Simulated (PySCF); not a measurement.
## Electronic structure of C₆HMoNO₅ (Mo(CNH)(CO)5) in real space

```xyz
14

Mo   -0.0024   -0.0024   -0.3197
C     0.0013   -0.0084    1.7742
N     0.0031   -0.0120    2.9471
H     0.0070   -0.0152    3.9482
C    -0.0042    0.0028   -2.3566
O    -0.0044    0.0053   -3.5012
C     2.0453   -0.0160   -0.3107
O     3.1887   -0.0229   -0.3034
C    -2.0501    0.0123   -0.3052
O    -3.1934    0.0207   -0.2945
C     0.0118    2.0456   -0.3053
O     0.0193    3.1889   -0.2974
C    -0.0167   -2.0495   -0.3170
O    -0.0248   -3.1930   -0.3153
```

Geometry: PBE0-D3(BJ)/def2-SVP; core potentials replace the inner electrons of Mo.

Theory: PySCF, CAM-B3LYP/def2-SVPD, SCF density, gas phase, scalar-relativistic core potentials on the heavy atoms.

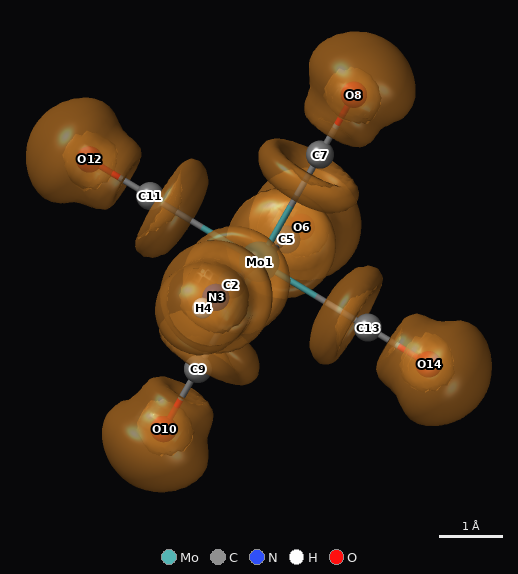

Figure 1. Isosurface of the electron localisation function at 0.75 (orange), seen at an oblique angle. Only the valence region is drawn (cores and ρ < 0.01 e/Å³ removed).

**Identify the bonds, lone pairs and shells in this picture.**

At this value the surface marks out six lobes of the valence shell of C pointing towards Mo (polar bonds), five regions on O in which the atom's valence shell and bonds are merged and one joined region spread over several atoms (H, N), in which their bonds and any lone pairs are merged.


C–O (1.14 Å): the ELF peaks at about 0.90 between the atoms (a multiple bond). C–N (1.17 Å): the ELF peaks at about 0.85 between the atoms (a multiple bond).

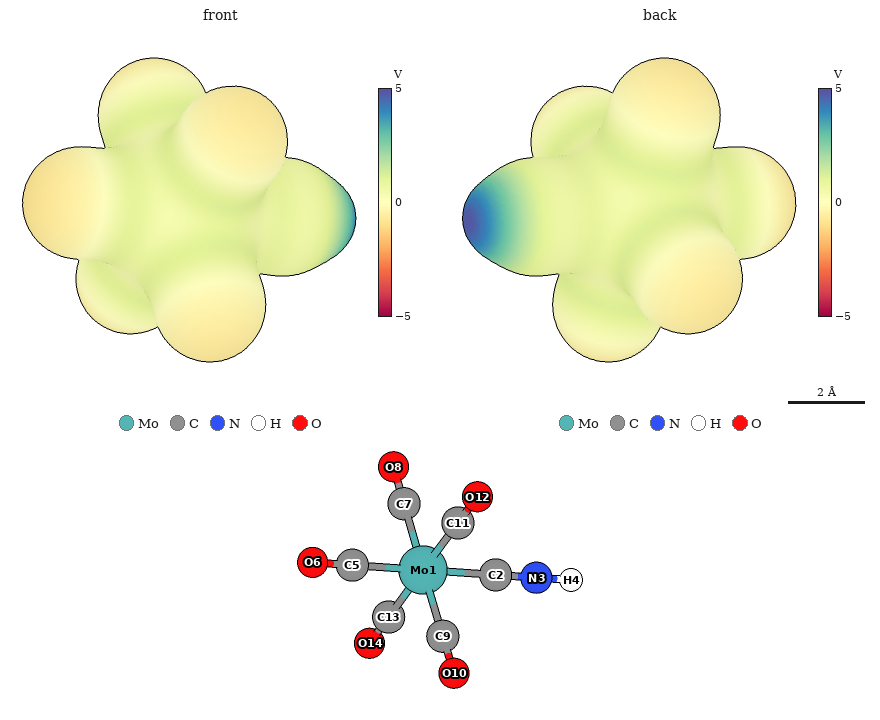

Figure 2. The molecular electrostatic potential painted on the density surface at 0.004 e/bohr³, seen from the front and from behind; the colour scale runs from red (negative) to blue (positive). The bare structure is drawn below in the same view.

**Where is the surface potential most negative and most positive?**

The most negative region (about −0.8 V, or −18 kcal/mol for a unit charge) lies over O6, the most positive (about +4.6 V, or +106 kcal/mol for a unit charge) over H4.

**How polar is the molecule by this calculation?**

Its dipole moment is 4.72 D.

Timing: the TDDFT CAM-B3LYP/def2-SVPD run behind this (14 atoms in its input) took 17 min on one thread of AMD EPYC, with a peak memory of 1.8 GiB. The host was shared, so the time is rough.
